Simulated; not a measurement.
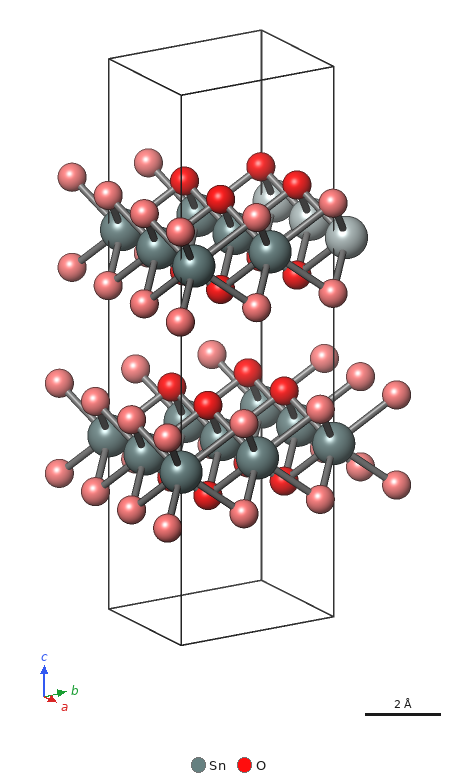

Figure 1. The input geometry (ball-and-stick view of the 2 × 2 repeat of the cell, with the vacuum cut short, seen slightly off an axis; neighbours outside the cell are drawn fainter).

SnO2: single-point calculation

SnO2 (slab, 6 atoms in the cell), computed with DFT PBE+D3(BJ), scalar-relativistic, plane waves, PAW, PAW set soft_1, no spin polarisation.

The program's output:
```
Engine: dft, aarch64-unknown-linux-gnu
Pseudopotentials: kind: paw
Pseudopotential: Sn, paw, valence charge 14, recommended cutoff 420 eV (normal), [file]
Pseudopotential: O, paw, valence charge 6, recommended cutoff 420 eV (normal), [file]
Functional definition: PBE
  parameter kappa = 0.804
  parameter beta = 0.06672455060314922
  exchange = pbe_x(kappa = kappa, mu = beta*pi^2/3)
  correlation = pbe_c(beta = beta)
Crystal: 6 atoms, lattice volume = 185.390 Å³
Basis set: ecut = 420 eV, 3615 PW (Γ), exchange–correlation on 48×48×300 points (8 copies of the dense FFT grid, shifted against one another)
Bands: 32, of which v1, the nominal top of the filled ones, is band 26 counted from 1 (25 counted from 0)
Symmetry: 1 space group operations
k-points: 41 of 81 (time reversal used)
Non-local potential: Sn, projectors of the file, l = 0: 2, l = 1: 2, l = 2: 2, l = 3: 1
Non-local potential: O, projectors of the file, l = 0: 2, l = 1: 2, l = 2: 1
PAW form: soft (Blöchl's): semilocal exchange-correlation on the pseudo side does not see the compensation charge
PAW one-centre angular grid: Sn, 590 points (default); XC on 64 Gauss nodes
PAW one-centre angular grid: O, 110 points (default); XC on 64 Gauss nodes
Initial density: superposition of atomic densities (neutral atoms: chi_scale 0, normalization atom)
Initial wavefunctions: pseudopotential atomic-orbital guess
Functional: x = pbe(κ = 0.804, μ = 0.2195149727645171), c = pbe(β = 0.06672455060314922)
SCF iter   1: F=—  HF=-14321.016741 eV  |F-HF|=—  |Δ(HF+E_count)|=         —  Δρ=9.98e-2  dr2=2.23e1  ethr=3.10e-3  p=-0.000 e·Å  D=-2.15e-8 V/Å  ΔV_dip=0.00 eV  dr2_dipole=9.15e-9  V_vac-E_F(+/−)=9.49/9.49 eV  ⟨swp⟩=8.0  Hψ=6746  notcnv=0
efield: sawtooth ramp at fractional position 0.8596 (placed from the atoms, in the widest stretch of the axis that holds none; the zero of the levels goes with the place), width 0.0400; the density the first Hamiltonian is built on has a dipole p = -0.000 e·Å; the dipole correction subtracts the counter field D = -2.15e-8 V/Å, which shifts the + side's vacuum level by +0.00 eV against the − side's; the planar-averaged density in the ramp window peaks in size at 7.1e-7 e/Å³
preconditioner: auto → none  [insulator: Δε(μ)=2.278 eV  Ē_g=17.762 eV  σ=0.050 eV  W_gap=1.00  n_scr=14 (ndim 8)  ℏωp=19.7 eV  f_vac=0.537  D(μ)=0.00/eV (n_scr^D=0)  ε∞_Penn≈2.2]
SCF iter   2: F=—  HF=-14317.996451 eV  |F-HF|=—  |Δ(HF+E_count)|=    3.02e0  Δρ=8.51e-2  dr2=1.10e1  ethr=3.10e-3  p=0.000 e·Å  D=6.68e-5 V/Å  ΔV_dip=-0.00 eV  dr2_dipole=6.45e-7  V_vac-E_F(+/−)=7.63/7.64 eV  ⟨swp⟩=4.1  Hψ=4092  notcnv=0  defer=81
preconditioner: auto → LDOS  [insulator: Δε(μ)=0.364 eV  Ē_g=18.145 eV  σ=0.050 eV  W_gap=0.65  n_scr=14 (ndim 8)  ℏωp=19.7 eV  f_vac=0.556  D(μ)=2.21/eV (n_scr^D=10)  ε∞_Penn≈2.2  β→1.0]
SCF iter   3: F=—  HF=-14315.160410 eV  |F-HF|=—  |Δ(HF+E_count)|=    2.84e0  Δρ=9.36e-3  dr2=9.22e-2  ethr=3.10e-3  p=0.000 e·Å  D=4.69e-5 V/Å  ΔV_dip=-0.00 eV  dr2_dipole=1.50e-7  V_vac-E_F(+/−)=8.37/8.37 eV  ⟨swp⟩=4.2  Hψ=3628  notcnv=0  defer=77
SCF iter   4: F=—  HF=-14315.156961 eV  |F-HF|=—  |Δ(HF+E_count)|=   3.45e-3  Δρ=1.38e-3  dr2=4.52e-3  ethr=1.77e-4  p=-0.000 e·Å  D=-9.68e-5 V/Å  ΔV_dip=0.00 eV  dr2_dipole=3.19e-10  V_vac-E_F(+/−)=8.18/8.18 eV  ⟨swp⟩=2.5  Hψ=2432  notcnv=0  defer=78
SCF iter   5: F=—  HF=-14315.155547 eV  |F-HF|=—  |Δ(HF+E_count)|=   1.41e-3  Δρ=3.57e-4  dr2=1.04e-4  ethr=8.69e-6  p=-0.000 e·Å  D=-1.18e-4 V/Å  ΔV_dip=0.00 eV  dr2_dipole=8.48e-8  V_vac-E_F(+/−)=8.14/8.13 eV  ⟨swp⟩=2.9  Hψ=2404  notcnv=0  defer=78
SCF iter   6: F=—  HF=-14315.155687 eV  |F-HF|=—  |Δ(HF+E_count)|=   1.40e-4  Δρ=1.04e-4  dr2=1.46e-5  ethr=2.01e-7  p=-0.000 e·Å  D=-1.08e-4 V/Å  ΔV_dip=0.00 eV  dr2_dipole=5.78e-8  V_vac-E_F(+/−)=8.13/8.13 eV  ⟨swp⟩=3.0  Hψ=2642  notcnv=0  defer=78
SCF iter   7: F=—  HF=-14315.155741 eV  |F-HF|=—  |Δ(HF+E_count)|=   5.40e-5  Δρ=3.88e-5  dr2=2.26e-6  ethr=2.81e-8  p=-0.000 e·Å  D=-7.69e-5 V/Å  ΔV_dip=0.00 eV  dr2_dipole=3.27e-8  V_vac-E_F(+/−)=8.13/8.13 eV  ⟨swp⟩=2.7  Hψ=2430  notcnv=0  defer=78
SCF iter   8: F=—  HF=-14315.155741 eV  |F-HF|=—  |Δ(HF+E_count)|=   7.16e-8  Δρ=6.74e-6  dr2=1.45e-7  ethr=4.34e-9  p=-0.000 e·Å  D=-8.76e-5 V/Å  ΔV_dip=0.00 eV  dr2_dipole=3.51e-8  V_vac-E_F(+/−)=8.13/8.13 eV  ⟨swp⟩=2.7  Hψ=2147  notcnv=0  defer=78
SCF iter   9: F=-14315.155741 eV  HF=-14315.155741 eV  |F-HF|=8.92e-8  |Δ(HF+E_count)|=   1.28e-7  Δρ=4.89e-6  dr2=8.18e-8  ethr=1.92e-10  p=-0.000 e·Å  D=-7.60e-5 V/Å  ΔV_dip=0.00 eV  dr2_dipole=2.70e-8  V_vac-E_F(+/−)=8.13/8.13 eV  ⟨swp⟩=22.8  Hψ=13336  notcnv=0
SCF 1 converged in 9 iterations: F = -14315.155741 eV  dr2 = 8.18e-8
  greatest PAW one-centre occupation: 0.995 electrons in one spin orbital (limit 2), on the Sn atom at site 0 (counted from 0), in its partial waves of l = 2
```

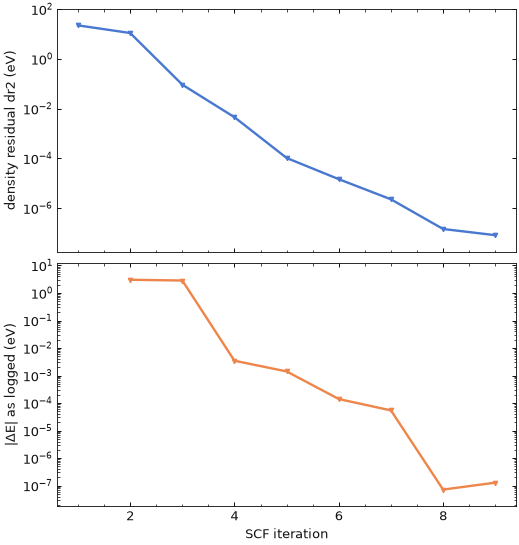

Figure 2. Convergence of the self-consistent field: density residual dr2 and size of the energy change against the SCF iteration. The residual falls at every step.

```
WARN: The output density's exchange-correlation potential varies sharply where the density is thin. Do not read a vacuum level from v_tot or v_xc, or from such a field of the output density. On a cell that repeats whose density bears no net charge and no dipole along the vacuum's axis use v_es (v_loc + v_h of the components); under efield.dipole_correction with no amplitude use v_es + v_field, which holds any external_charges[].barrier, or the levels of the report's work_function block, which leave it out; under a non-zero efield.amplitude the vacuum is tilted and has no level; on a cell that repeats and bears such a dipole with no correction it is tilted too, and efield.dipole_correction with no amplitude gives each side of its ramp a level where efield: is served; in a cell that repeats whose density bears a net charge (total_charge, or a fill off its count) it is curved and has none; of a slab under crystal.periodic whose density bears no net charge use v_es, which has a level on each side, short of where the two are joined; of another it falls or rises all the way out and has none; of a slab beside external_charges read slab_vacuum_level instead, which it has where they leave it neutral. The grid or the basis barely resolves most such structure, and the values can differ between equally converged runs; as a rule a tighter scf.convergence.dr2_threshold does not remove it. Where the density itself ripples (under the LDA too) a higher basis.ecutwfc lessens it. The files hold the spikes' plane waves up to the density's cutoff. Files: v_tot_of_output_density and the like, and their columns of v_z.tsv (output.write_potential); v_xc_of_output_density and the like, and their columns of v_comp_z.tsv (output.write_potential_components). Measured: with its Gaussian average of σ = 0.25 Å subtracted twice, the exchange-correlation potential is over 0.1 eV at 84 of the grid points where the equally averaged density (valence and model cores) is under 1e-3 e/Å³, and 0.264 eV at the most among them, at an averaged density of 5.4e-7 e/Å³. The input density's (outcome.potential() and, of a run that writes arrays, v_tot and v_xc) is over 0.1 eV, so measured, at 1459 points of its own thin density, 0.172 eV at the most. See output.write_potential in the manual, Limitations
SCF converged after 9 iterations
Free energy (F): -14315.155741 eV
Harris-Foulkes:  -14315.155741 eV  (|F-HF|=8.92e-8)
Internal energy: -14315.155741 eV  (E = F + TS)
E sigma→0 (E₀):  -14315.155741 eV
Fermi energy:    -1.101856 eV
Dipole field:    D = 0.000154 V/Å  (p = 0.000157 e·Å, saw-weighted, corrected)
Work function:   Φ+ = 8.1278 eV   Φ− = 8.1312 eV
Levels:          The Fermi level and band energies are counted from a zero that moves with the ramp; work functions are not
--- Per-component energies (eV) ---
  E_band       = -687.623867
  E_kinetic    = 1007.899938
  E_local      = -37585.145927  (includes V_loc(G=0)·N_el)
  E_nonlocal   = 498.987797
  E_hartree    = 18369.685650
  E_xc         = -535.314413
  E_vxc        = -522.823064  (∫ρ·V_xc dr)
  E_paw        = -9393.676455  (= ΣΔE_a)
  E_vpaw       = -825.919207  (= ΣTr[D̂ρ^β])
  E_aug_tail   = 0.003387  (compensation charges beyond the density's cutoff)
  E_efield     = 0.000000  (sawtooth field / dipole correction)
  E_vefield    = 0.000000  (∫n·V_field dr)
  E_ewald      = 13323.266894
  E_disp       = -0.862613  (pairwise vdW)
  E_smearing   = -0.000000  (= −TS)
  E_closure    = 0.000000  (closes the sum)
  Σ components = -14315.155741   (vs F -14315.155741, Δ=0.00e0)
--- Forces (eV/Å), atoms counted from 1 ---
  atom   1  Sn     0.00102332    -0.00026961     0.02584052
  atom   2  O      0.00850833    -0.01648690    -0.00466011
  atom   3  O     -0.00122004     0.00236060     0.00559837
  atom   4  Sn     0.00027816     0.00102048    -0.02543081
  atom   5  O      0.00143357    -0.00223573    -0.00555465
  atom   6  O     -0.01002289     0.01560995     0.00420689
  max |Σ_I F_I| component: 1.21e-6 eV/Å
--- Band table (eV; the first three rows and the last of 41) ---
  k-point 0: bands = ["-22.1958", "-22.1958", "-22.1944", "-22.1943", "-22.1240", "-22.1226", "-21.8620", "-21.8618", "-21.8606", "-21.8604", "-19.9516", "-19.9306", "-18.2540", "-18.2191", "-7.1311", "-6.9966", "-2.8100", "-2.8068", "-2.7981", "-2.7955", "-2.3509", "-2.2591", "-2.2560", "-2.2452", "-2.2431", "-1.9548", "-0.8782", "-0.5852", "4.2084", "4.5025", "6.7229", "6.9384"]
  k-point 1: bands = ["-22.2624", "-22.2609", "-22.1567", "-22.1553", "-22.0674", "-22.0660", "-21.9414", "-21.9401", "-21.8693", "-21.8677", "-19.7978", "-19.7771", "-18.0991", "-18.0651", "-7.1761", "-7.0646", "-3.4994", "-3.3972", "-2.9733", "-2.9596", "-2.7163", "-2.6946", "-2.2799", "-2.2662", "-2.2534", "-1.8687", "-0.1784", "0.0228", "4.7925", "5.0731", "6.9545", "7.1743"]
  k-point 2: bands = ["-22.3834", "-22.3818", "-22.1213", "-22.1198", "-22.0564", "-22.0550", "-21.9687", "-21.9674", "-21.8878", "-21.8862", "-19.3820", "-19.3622", "-17.7210", "-17.6894", "-7.4135", "-7.3559", "-4.4305", "-4.2545", "-3.6613", "-3.6238", "-3.3730", "-3.3581", "-2.3340", "-2.3157", "-2.0556", "-1.7051", "0.8761", "0.9963", "5.9018", "5.9723", "6.0757", "6.3479"]
  k-point 40: bands = ["-22.5136", "-22.5121", "-22.3615", "-22.3596", "-21.9444", "-21.9431", "-21.9379", "-21.9365", "-21.8195", "-21.8179", "-18.5414", "-18.5222", "-17.0982", "-17.0702", "-8.1996", "-8.1772", "-5.0510", "-4.9366", "-4.8130", "-4.7550", "-4.3341", "-4.2528", "-2.6187", "-2.5954", "-1.7082", "-1.4259", "2.2304", "2.3048", "3.7443", "3.8236", "7.9380", "8.1183"]
```

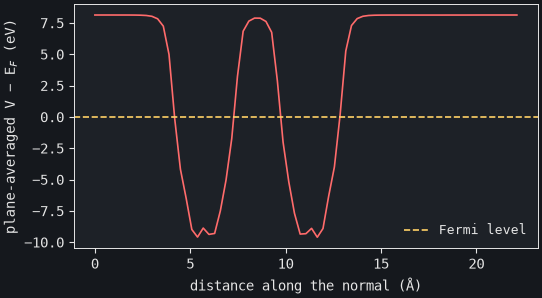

Figure 3. Plane average of the electrostatic potential energy of an electron across the cell, from the Fermi level. The vacuum level lies 8.13 eV above the Fermi level.

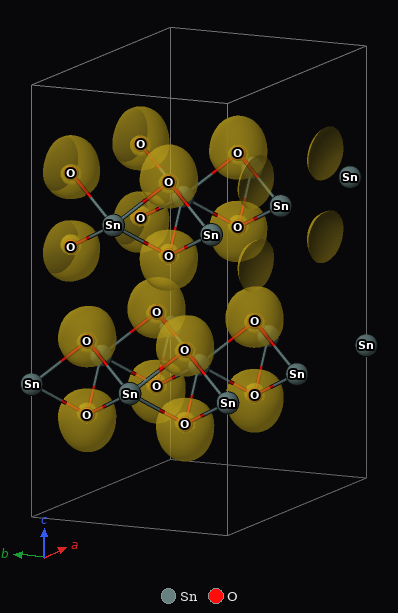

Figure 4. Isosurface of the electron localisation function at 0.65 (yellow), seen at an oblique angle. Core shells and regions of very low density are left out. Sticks mark near contacts. Counts are for one cell; the picture repeats the cell along the surface. Along the contacts the grid gives the following. Sn–O (2.17 Å): the ELF is about 0.30 at the midpoint. In a PAW calculation such maps are meaningful between the atoms, not at the nuclei.

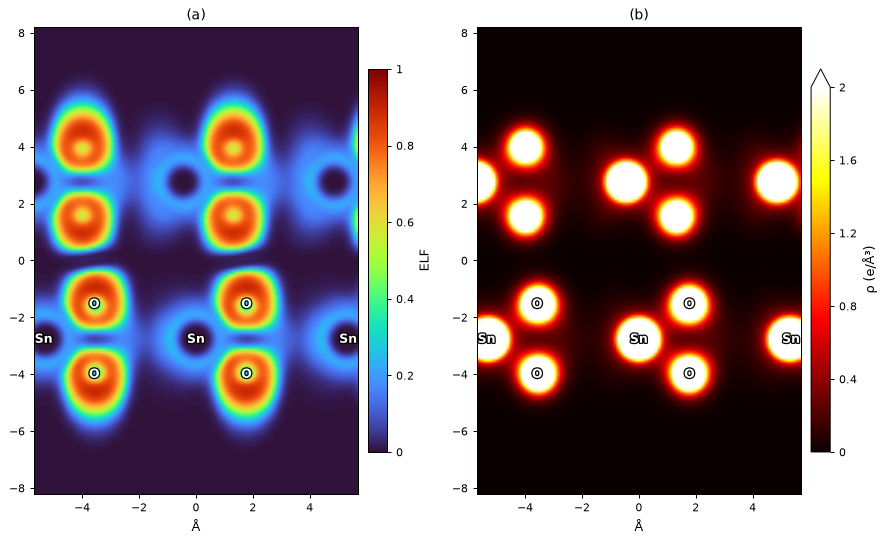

Figure 5. (a) ELF; (b) valence charge density (pseudo) on the (110) plane of the calculation cell, a cut from vacuum to vacuum. Sn–O (2.17 Å): ρ at the midpoint is about 0.54 e/Å³; the ELF is about 0.30 at the midpoint. The density dies away to nearly zero in the vacuum.

The run was set up as follows.

Input file:
```yaml
crystal:
  lattice:
    - [3.0899079912, 0.0, 0.0]
    - [-1.5449539956, 2.6759388157, 0.0]
    - [0.0, 0.0, 22.421462272]
  atoms:
    - { symbol: Sn, position: [0.0, 0.0, 0.2555750155] }
    - { symbol: O, position: [0.3333333333, 0.6666666667, 0.3104494725] }
    - { symbol: O, position: [0.3333333333, 0.6666666667, 0.2007005585] }
    - { symbol: Sn, position: [0.0, 0.1666666667, 0.5035843143] }
    - { symbol: O, position: [0.3333333333, 0.8333333333, 0.5584587713] }
    - { symbol: O, position: [0.3333333333, 0.8333333333, 0.4487098573] }
basis:
  ecutwfc: 420
kpoints:
  mp_grid: { grid: [9, 9, 1] }
hamiltonian:
  xc: pbe
  pseudopotentials: { kind: paw, paw: { folder: soft_1 } }
  dispersion: d3bj
scf:
  occupations: { method: gaussian, width: 0.05 }
output:
  forces: true
  eigenvalues: true
  write_density: true
  write_potential: true
  elf: true
  volumetric_format: npy
efield:
  axis: 3
  dipole_correction: true
  ramp_width: 0.04
```

Launch command:
```bash
dft run input.yaml --threads 1 --pin off --max-ram 3072MiB --backend cpu --events-out ev --progress --plain --runs-dir out
```

Summary:

- outcome: converged
- electrons treated: 52
- free energy: −14315.1557 eV
- work function, top face: 8.13 eV
- work function, bottom face: 8.13 eV
- Fermi energy: −1.102 eV
- gap on the k-point mesh: 0.45 eV
- work function (upper face): 8.13 eV
- largest force (length of the vector): 0.026 eV/Å
- hardware: 1 thread of Arm Neoverse V2, 24 GiB of memory available, shared host
- wall time: 26 s
- peak memory: 0.46 GiB

The program warns: the exchange-correlation potential is rough where the density is thin.
